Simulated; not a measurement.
## Electronic structure of AlBClFH$_{4}$O$_{2}$ in real space

```xyz
10

B    -0.3224    0.3650    0.6702
O    -0.5543   -0.8500    1.2549
H    -0.7023   -1.5499    0.6130
F     1.2572    0.6780    0.6115
Cl   -0.9255    0.6796   -1.0030
O    -0.5937    1.4783    1.6335
Al    1.1981    2.1148    1.7554
H     1.7733    1.7632    3.1852
H     1.4142    3.4566    0.9598
H    -1.1106    1.1585    2.3844
```

Theory: RKS PBE0-D4/def2-SVP.

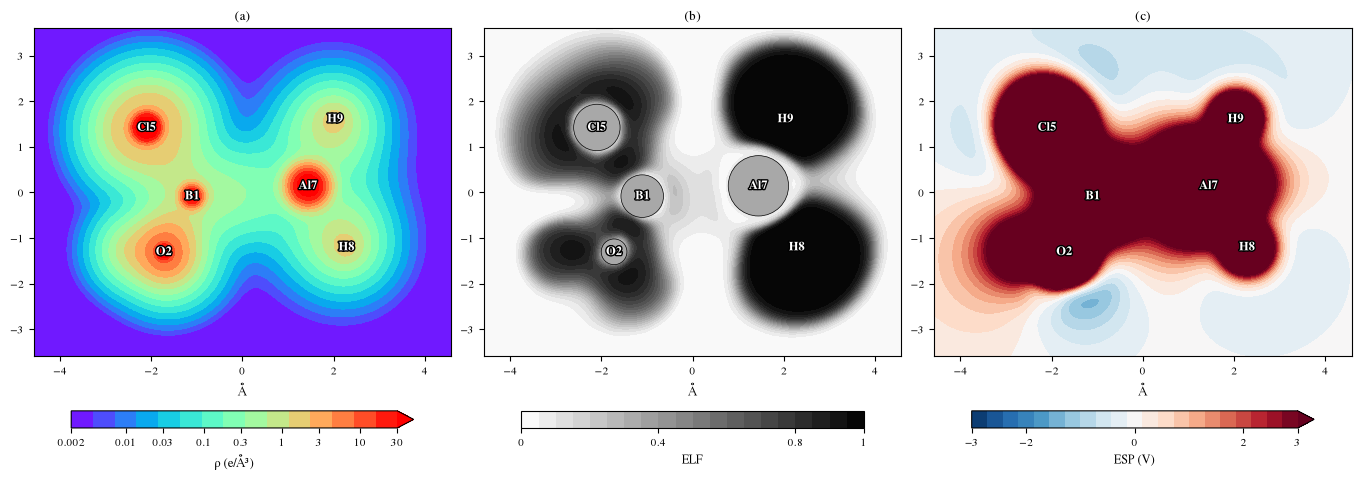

Figure 1. (a) total electron density; (b) electron localisation function; (c) molecular electrostatic potential on the plane of atoms H8, Al7 and H9. Grey discs cover the atomic cores in the ELF map.

Q: Describe what can be read from this map.

A: Atoms in the plane: B, O, Cl, Al and H. B–O (1.37 Å): the density is about 2.1 e/Å³ at the midpoint; the ELF peaks at about 0.90 between the atoms (a short, strongly polar bond). B–Cl (1.81 Å): the density is about 1.2 e/Å³ at the midpoint; the ELF peaks at about 0.90 between the atoms, as expected for a polar covalent bond. Al–H (1.57 Å): ρ is about 0.56 e/Å³ halfway; the ELF climbs to about 1 towards the hydrogen. The ELF also peaks beside O2 and Cl5, away from the bonds: lone-pair regions. In this plane, outside the dense part of the molecule, the potential is most negative (−1.3 V) near O2.

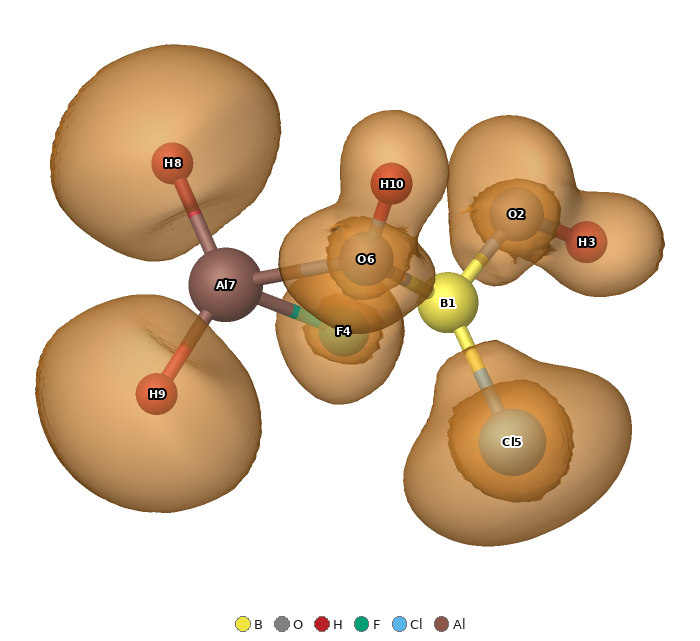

Figure 2. Isosurface of the ELF at 0.75 (orange), seen across its widest extent. Only the valence region is drawn (cores and ρ < 0.01 e/Å³ removed).

Q: Describe the localisation domains.

A: The surface consists of two regions around hydrogen nuclei, one region on Cl in which the atom's valence shell and bonds are merged, one region wrapped around F (its valence shell) and two joined regions spread over several atoms (H, O), in which their bonds and any lone pairs are merged.

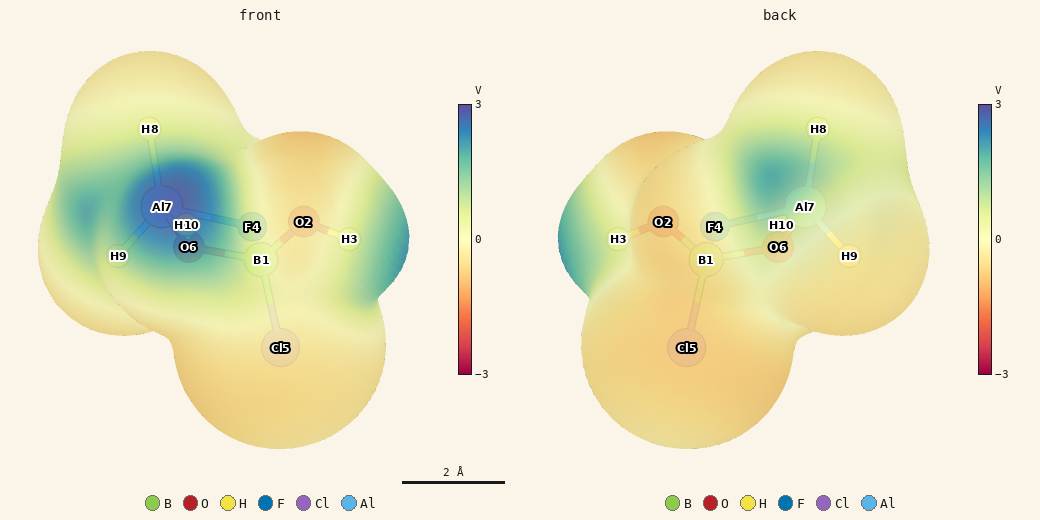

Figure 3. The molecular electrostatic potential painted on the density surface at 0.001 e/bohr³, seen from the front and from behind; the colour scale runs from red (negative) to blue (positive).

Q: Which sites attract a positive test charge, and which a negative one?

A: A positive charge is drawn to the negative regions and a negative charge to the positive ones. The most negative region (about −0.8 V) lies over O2, F4 and Cl5, the most positive (about +2.7 V) over H10.

Run time: the PBE0-D4/def2-SVP relaxation behind this (10 atoms in its input) took 37 s of wall time on 4 threads of Arm Neoverse V1, with a peak memory of 0.27 GiB. Command: `dft run input.yaml --threads 4 --pin off --max-ram 5120MiB --backend cpu --events-out ev --progress --plain --runs-dir out`. The host was shared with other jobs. The program was a development build.
